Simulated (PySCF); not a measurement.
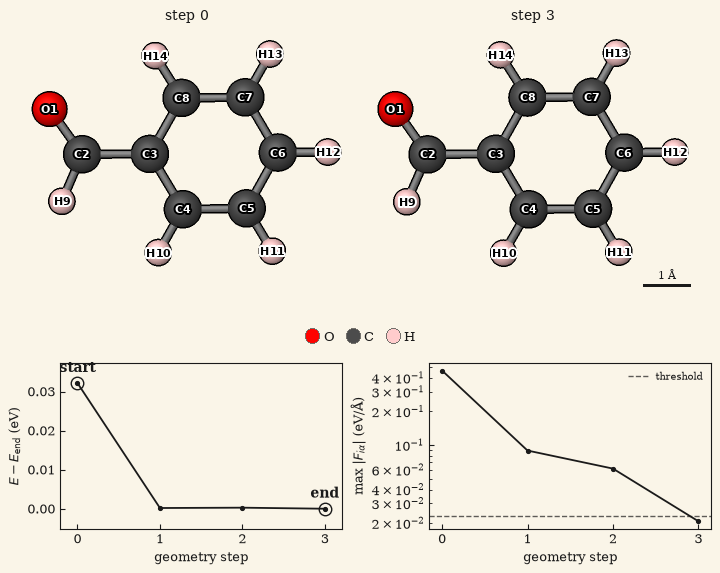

First and last geometry of a relaxation of C$_{7}$H$_{6}$O, with the history of the run. Style: ball-and-stick. Shown face on.

The start comes from GFN2-xTB.

Theory: PBE0-D3(BJ)/def2-SVP geometry optimisation, gas phase (PySCF). 

What do the curves and the structures tell?

Answer. It converged. After 3 geometry steps the energy has fallen by 0.032 eV. The largest force component goes from 0.46 to 0.021 eV/Å. The largest move after the best rigid fit is that of H9, 0.027 Å. By element the largest moves are H 0.027 Å, C 0.013 Å, O 0.011 Å. Some distances before and after: C4–H10 1.081 → 1.094 Å, C2–C3 1.467 → 1.479 Å, C2–H9 1.110 → 1.121 Å, C4–C5 1.382 → 1.393 Å. The run took about 26 core-seconds on a shared host.
